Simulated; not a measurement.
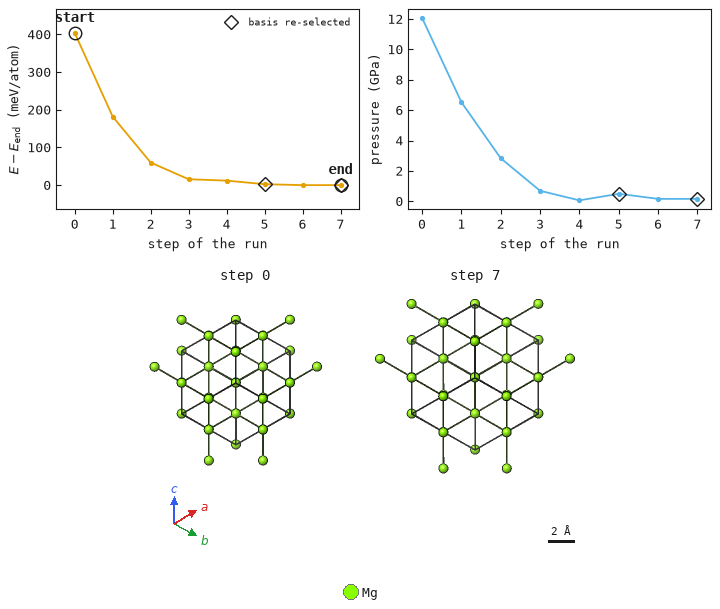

First and last geometry of a relaxation of solid Mg (built on the diamond_227 type) (coarse preliminary run), with the history of the run. A ball-and-stick model of the conventional cell (4 times the calculation's cell), seen from a free direction. Lengths and directions refer to the drawn axes.

Case: diamond type (Fd-3m, No. 227).

These are results of DFT PBE, scalar-relativistic, plane waves, PAW, not measurements.

Input
```yaml
crystal:
  lattice:
    - [0.0, 2.9468562911, 2.9468562911]
    - [2.9468562911, 0.0, 2.9468562911]
    - [2.9468562911, 2.9468562911, 0.0]
  atoms:
    - { symbol: Mg, position: [0.5, 0.5, 0.5] }
    - { symbol: Mg, position: [0.75, 0.75, 0.75] }
basis:
  ecutwfc: 420
kpoints:
  mp_grid: { grid: [6, 6, 6] }
hamiltonian:
  xc: pbe
scf:
  occupations: { method: gaussian, width: 0.1 }
  lower_state_search: "off"
output:
  forces: true
  stress: true
  eigenvalues: true
relax:
  adjacent_minimum: "off"
  f_tol: 0.04
  max_steps: 70
  cell: { stress_tol: 0.4 }
```

Q: What do the curves and the structures tell?

A: It converged. After 5 accepted moves (7 points after the start) the energy has fallen by 404 meV per atom. All forces vanish by symmetry, so only the cell relaxes. The pressure goes from 12.08 to 0.16 GPa. At 2 points the geometry stayed and the basis and grid were re-selected for the new cell (energy shift of 9.5 meV per atom at most each time). No atom moves by more than 0.005 Å relative to the cell. The volume changes by +59.9 %, with a = b = c 5.894 → 6.893 Å (+16.9 %). Some distances before and after: Mg1–Mg2 2.552 → 2.985 Å. The space group stays Fd-3m (No. 227).

The PBE cell relaxation behind this (2 atoms in its input) took 6.6 s on one thread (processor not recorded). The program was a development build.
